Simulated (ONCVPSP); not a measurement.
Pseudopotential generation for Ar

- system: argon (Ar, Z = 18), core [Ne], reference valence 3s2 3p6, valence charge 8.
- method: ONCV potential, LDA (Perdew-Wang 92), scalar-relativistic, made with ONCVPSP 4.0.1

Key numbers:

- outcome: generated, with a spurious state above the valence levels
- cutoffs needed: 20 Ha and 58 Ha (the cutoffs at which the residual kinetic energy of the hardest occupied pseudo-wave falls to 1 and 0.1 mHa per electron)
- ghost test: no bound ghost flagged; GHOST(+) flagged for s at 18.3 eV
- largest excitation error: +106 meV (all-electron minus pseudo) for 3s2 3p3, out of 4 test configurations
- rms error of d²Exc/dni dnj: 3.19 mHa without and 0.81 mHa with the model core
- clearest signs, in the scattering phases, of states that the all-electron atom lacks: s near 0.7 Ha
- range over which the phases arctan(r R′/R) at the test radius agree within 0.05 rad (a looser test near the poles than one of phase shifts): s: up to about 0.2 Ha; p: over the whole range computed; d: not judged, local potential alone; f: not judged, local potential alone
- hardware: 1 CPU thread, shared host
- wall time: 1.6 s

Notes:

The scattering phases show an s state near 0.7 Ha, 1.6 Ha above the channel's reference energy, that the all-electron atom lacks; it spoils states at that energy.

Input file:
```
# ATOM AND REFERENCE CONFIGURATION
# atsym  z   nc   nv     iexc    psfile
  Ar 18.00    3    2  -001012      upf
#
#   n    l    f
    1    0    2.00
    2    0    2.00
    2    1    6.00
    3    0    2.00
    3    1    6.00
#
# PSEUDOPOTENTIAL AND OPTIMIZATION
# lmax
    1
#
#   l,   rc,      ep,       ncon, nbas, qcut
    0    1.10    0.00    4    7    5.80
    1    1.20    0.00    3    6    5.70
#
# LOCAL POTENTIAL
# lloc, lpopt,  rc(5),   dvloc0
    4    5    0.70    4.00
#
# VANDERBILT-KLEINMAN-BYLANDER PROJECTORs
# l, nproj, debl
    0    1    1.90
    1    2    0.90
#
# MODEL CORE CHARGE
# icmod, fcfact, rcfact
    3    3.50    1.40
#
# LOG DERIVATIVE ANALYSIS
# epsh1, epsh2, depsh
   -2.00    5.00    0.02
#
# OUTPUT GRID
# rlmax, drl
    6.00    0.01
#
# TEST CONFIGURATIONS
# ncnf
    4
# nvcnf
#   n    l    f
    2
    3    0    2.00
    3    1    5.00
#
    2
    3    0    2.00
    3    1    4.00
#
    2
    3    0    2.00
    3    1    3.00
#
    2
    3    0    2.00
    3    1    5.50
#
```

Run as:
```bash
oncvpsp.x < Ar.dat > Ar.out
```

The program's output (extracts):
```
ONCVPSP  (Optimized Norm-Conservinng Vanderbilt PSeudopotential)
scalar-relativistic version 4.0.1

#   n    l    f        energy (Ha)
    1    0    2.00    -1.1430306E+02
    2    0    2.00    -1.0876607E+01
    2    1    6.00    -8.4477990E+00
    3    0    2.00    -8.9165371E-01
    3    1    6.00    -3.8162650E-01

Reference configufation results
  iterations    21
  all-electron total energy (Ha)   -5.27809172D+02

Begin loop to  construct optimized pseudo wave functions
and semi-local pseudopoentials for all angular momenta

Calculating optimized projector #   1

 for l=   0

    Fraction of norm inside rc  0.303392
    Optimizing pswf for qcut=   5.82 a_B^-1,  ecut=  16.92 Ha
    Residual kinetic energy error=  2.36D-03 Ha

    Energy error per electron        Cutoff
         Ha          eV             Ha
         0.01000     0.27211       13.61
         0.00100     0.02721       20.03
         0.00010     0.00272       57.53
         0.00001     0.00027       75.03

   Wellstate for l =  1  n =  4
     eigenvalue =   0.5184
     asymptotic potential =   1.0184
     half-point radius =  4.3883

Calculating optimized projector #   1

 for l=   1

    Fraction of norm inside rc  0.283397
    Optimizing pswf for qcut=   5.70 a_B^-1,  ecut=  16.24 Ha
    Residual kinetic energy error=  5.19D-04 Ha

    Energy error per electron        Cutoff
         Ha          eV             Ha
         0.01000     0.27211        6.71
         0.00100     0.02721        9.84
         0.00010     0.00272       54.28
         0.00001     0.00027       80.84

Calculating optimized projector #   2

 for l=   1

    Fraction of norm inside rc  0.089837
    Optimizing pswf for qcut=   5.70 a_B^-1,  ecut=  16.24 Ha
    Residual kinetic energy error=  2.79D-04 Ha

    Energy error per electron        Cutoff
         Ha          eV             Ha
         0.01000     0.27211        6.23
         0.00100     0.02721        9.08
         0.00010     0.00272       53.57
         0.00001     0.00027      116.20

Construct Vanderbilt / Kleinmman-Bylander projectors

B matrix Hermiticity error, ll=   1
   1   2    4.7408E-05

  Orthonormal projector coefficients  7.7147E+00  2.4418E+00

Model core correction analysis
  based on d2Exc/dn_idn_j

d2excae - all-electron derivatives

   -3.309018D-02   -2.829659D-02
   -2.829706D-02   -2.626188D-02

d2excps - pseudofunction derivatives with no core correction

   -3.720354D-02   -3.136861D-02
   -3.136938D-02   -2.845695D-02

rms 2nd derivative error    3.186474E-03

rmatch, rhocmatch    0.7469    4.6283

Teter function model core charge with specified parameters

d2excps - pseudofunction derivatives with core correction

   -3.411626D-02   -2.910618D-02
   -2.910666D-02   -2.679099D-02

rms 2nd derivative error    8.129707E-04

Pseudoatom total energy  -21.197535

Diagnostic tests using Vanderbilt-Kleinman-Bylander pseudopotentials
  1 or more projectors used as specified by nproj input data

   l    rcore       rmatch      e in        delta e   norm test  slope test

   0   1.1018523   1.1353069  -0.8916537  -0.0000100   1.0000012   0.9998943

   1   1.2052942   1.2418896  -0.3816265   0.0000201   1.0000387   0.9994794
   1   1.2052942   1.2418896   0.5183735   0.0002005   1.0001090   1.0001090

 Testing for bound ghosts
   n   l    E NL Schr. Eq   E Basis Diag.   E Cutoff

   1   0       -0.891664       -0.871759    102.63

   2   1       -0.381606       -0.349423    105.12

 Testing for highly-localized positive-energy ghosts
       l    <radius>/rc     E Basis Diag.   E Cutoff

       0        0.679959        0.671611    102.63  WARNING - GHOST(+)

Test configuration 0

   n   l     f        eae           eps        diff
   1   0  2.0000 -114.30306479
   2   0  2.0000  -10.87660720
   2   1  6.0000   -8.44779896
   3   0  2.0000   -0.89165371   -0.89166367   -9.96D-06
   3   1  6.0000   -0.38162650   -0.38160640    2.01D-05

    Total energies and differences
      AE_ref= -5.27809172D+02  AE_tst= -5.27809172D+02  dif=  0.00D+00
      PS_ref= -2.11975354D+01  PS_tst= -2.11975354D+01  dif= -7.11D-15
      PSP excitation error=  7.11D-15

Test configuration 1

   n   l     f        eae           eps        diff
   1   0  2.0000 -114.82377200
   2   0  2.0000  -11.38603403
   2   1  6.0000   -8.95866640
   3   0  2.0000   -1.34628500   -1.34583988    4.45D-04
   3   1  5.0000   -0.81600741   -0.81557269    4.35D-04

    Total energies and differences
      AE_ref= -5.27809172D+02  AE_tst= -5.27215430D+02  dif=  5.94D-01
      PS_ref= -2.11975354D+01  PS_tst= -2.06039087D+01  dif=  5.94D-01
      PSP excitation error=  1.15D-04

Test configuration 2

   n   l     f        eae           eps        diff
   1   0  2.0000 -115.43630085
   2   0  2.0000  -11.97738553
   2   1  6.0000   -9.55263993
   3   0  2.0000   -1.85450906   -1.85289082    1.62D-03
   3   1  4.0000   -1.30436529   -1.30263275    1.73D-03

    Total energies and differences
      AE_ref= -5.27809172D+02  AE_tst= -5.26159407D+02  dif=  1.65D+00
      PS_ref= -2.11975354D+01  PS_tst= -1.95487733D+01  dif=  1.65D+00
      PSP excitation error=  1.00D-03

Test configuration 3

   n   l     f        eae           eps        diff
   1   0  2.0000 -116.13256334
   2   0  2.0000  -12.64112841
   2   1  6.0000  -10.22035179
   3   0  2.0000   -2.40683988   -2.40292286    3.92D-03
   3   1  3.0000   -1.83800745   -1.83338428    4.62D-03

    Total energies and differences
      AE_ref= -5.27809172D+02  AE_tst= -5.24591863D+02  dif=  3.22D+00
      PS_ref= -2.11975354D+01  PS_tst= -1.79841050D+01  dif=  3.21D+00
      PSP excitation error=  3.88D-03

Test configuration 4

   n   l     f        eae           eps        diff
   1   0  2.0000 -114.55118987
   2   0  2.0000  -11.12022780
   2   1  6.0000   -8.69200348
   3   0  2.0000   -1.11142788   -1.11127729    1.51D-04
   3   1  5.5000   -0.59130463   -0.59115221    1.52D-04

    Total energies and differences
      AE_ref= -5.27809172D+02  AE_tst= -5.27566635D+02  dif=  2.43D-01
      PS_ref= -2.11975354D+01  PS_tst= -2.09550104D+01  dif=  2.43D-01
      PSP excitation error=  1.14D-05
```

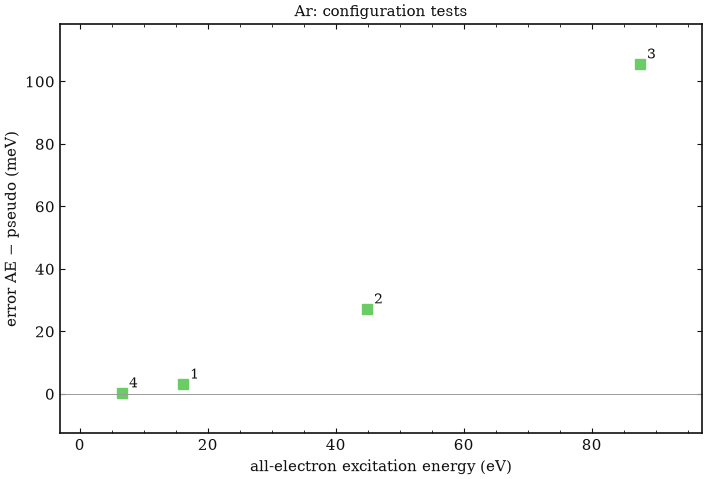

Errors, all-electron minus pseudo, of the energies of valence configurations relative to the unpolarised reference 3s2 3p6. Points: 1 = 3s2 3p5; 2 = 3s2 3p4; 3 = 3s2 3p3; 4 = 3s2 3p5.5.

- Worst configuration: 3s2 3p3 (charge +3): the error is +106 meV on an all-electron energy of +87.55 eV relative to the reference, or 0.12 %.
- Configurations within 10 meV and within 50 meV: 2 and 3 of 4.
- Errors in meV: 3s2 3p5: +3.1; 3s2 3p4: +27; 3s2 3p3: +106; 3s2 3p5.5: +0.3.

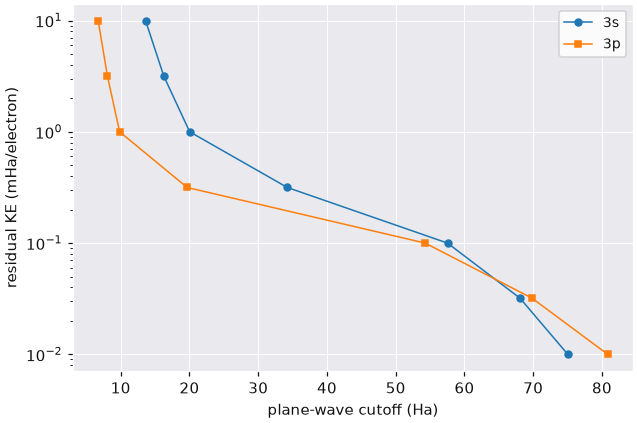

Residual kinetic energy of the pseudo-waves (the first of each channel, and further valence shells) beyond the plane-wave cutoff, as the generator prints it.

- Cutoffs for 1 mHa per electron: 3s: 20 Ha; 3p: 9.8 Ha.
- Hardest wave at 1 mHa per electron: 3s, with rc = 1.10 bohr and qcut = 5.8 1/bohr. The optimisation minimises, but can't always remove, the kinetic energy above qcut²/2 = 16.8 Ha, and a larger rc would as a rule soften the wave at some cost in transferability.
- Cutoffs for the occupied states: 20 Ha for 1 mHa and 58 Ha for 0.1 mHa per electron. The first is set by 3s.

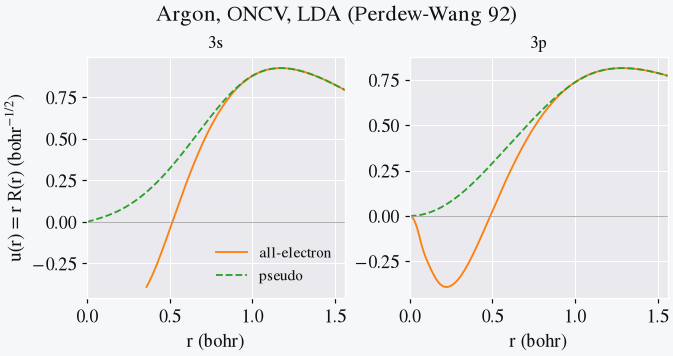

Pseudo-waves (dashed) against the all-electron radial functions (solid). The innermost oscillations of some all-electron curves aren't drawn. Reference configuration 3s2 3p6.

- Matching radii: 3s at 1.10 bohr; 3p at 1.20 bohr. The curves merge smoothly, so the plot gives these only roughly.
- Nodes of the pseudo-waves: 3s has no node; 3p has no node.
- Cutoffs needed: 20 Ha (loose) and 58 Ha (tight), as the cutoffs at which the residual kinetic energy of the hardest occupied pseudo-wave falls to 1 and 0.1 mHa per electron.
